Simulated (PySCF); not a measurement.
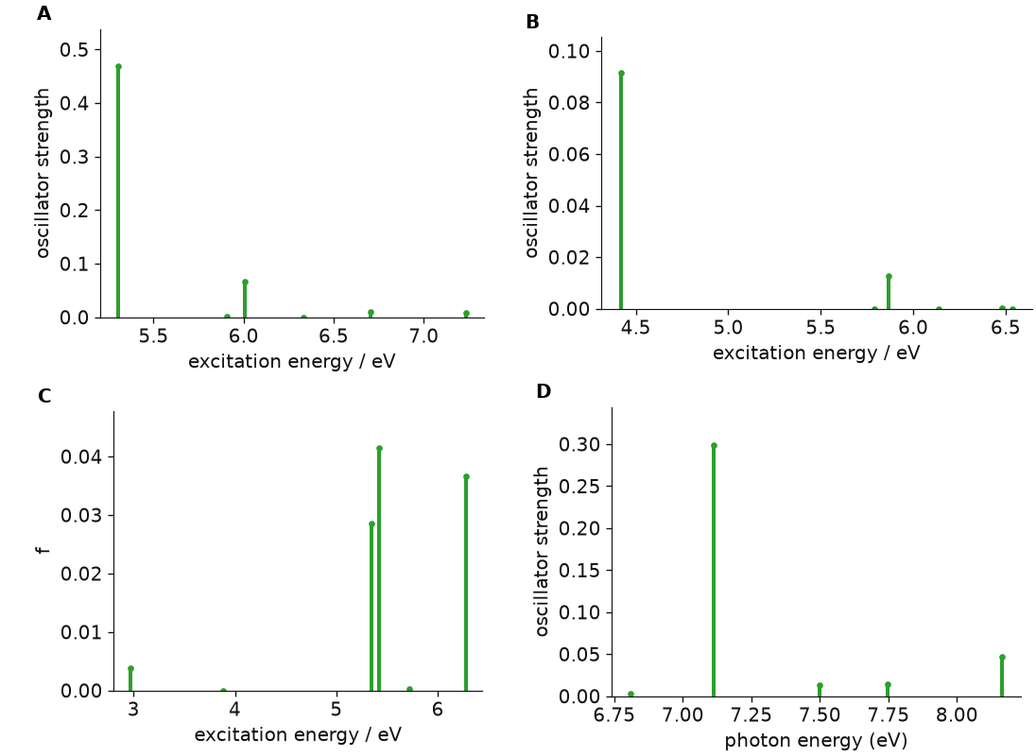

Vertical TDDFT excitations, PBE0/def2-SVPD in PySCF, at a GFN2-xTB geometry (no frequency check), gas phase. Each panel shows the lowest singlet states that were computed.

**Pair each panel with its molecule.**
1. C₅H₆ClF, SMILES C=C(F)/C(Cl)=C\C
2. C₆H₉N₃, SMILES CCc1ncc(C)nn1
3. C₃H₈BN, SMILES BN1C[C@@H]1C
4. C₆H₄ClNO, SMILES N#CC1=COC=C(Cl)C1

A: 1 (S1 at 5.30 eV, brightest at 5.30 eV)
B: 4 (S1 at 4.42 eV, brightest at 4.42 eV)
C: 2 (S1 at 2.97 eV, brightest at 5.42 eV)
D: 3 (S1 at 6.81 eV, brightest at 7.11 eV)

Caveats, for all or some of the runs: core orbitals are frozen in the response; one conformer of a flexible molecule; states above the negative HOMO energy depend on the basis; the tight-binding geometry is rougher than a DFT one and adds to the error.

Cost: 4 timed runs behind this (TDDFT PBE0/def2-SVPD; inputs of 13 to 18 atoms) took 21 to 48 s of wall time each, on one thread of Arm Neoverse V1. The hosts were shared, so the times are rough.
